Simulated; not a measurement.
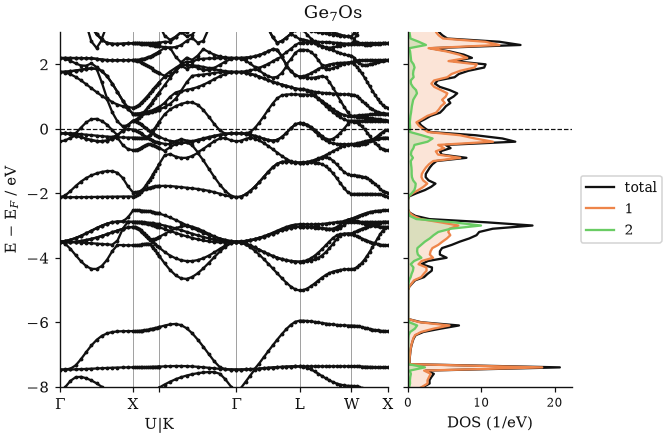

Band structure and density of states. Energies are counted from the Fermi level. The partial curves are projected on Löwdin-orthogonalised atomic shells.

Calculation on Ge₇Os, space group Fm-3m, 8 atoms in the cell; a = 6.93 Å, b = 6.93 Å, c = 6.93 Å, α = 60.00°, β = 60.00°, γ = 60.00°.

Computed with an electronic-structure code: DFT PBE, scalar-relativistic, plane waves, PAW, no spin polarisation, 8×8×8 k mesh, 420 eV cutoff.

Question: The numbered curves are projections. Which is which? The candidates: Ge, Os.

Answer: 1 is Ge; 2 is Os.

Question: Metal, semiconductor or insulator?

Answer: A metal: 3 bands cross the Fermi level along this path.

The structure is an invented one, so it need not be a known or stable phase. Spin-orbit coupling is left out, which matters for Os.

Time and hardware: the PBE single point behind this (8 atoms in its input) took 2.2 min of wall time on one thread of Intel Xeon Platinum 8581C (Emerald Rapids), with a peak memory of 1.1 GiB. The host was shared, so the time is rough. The program was a development build.
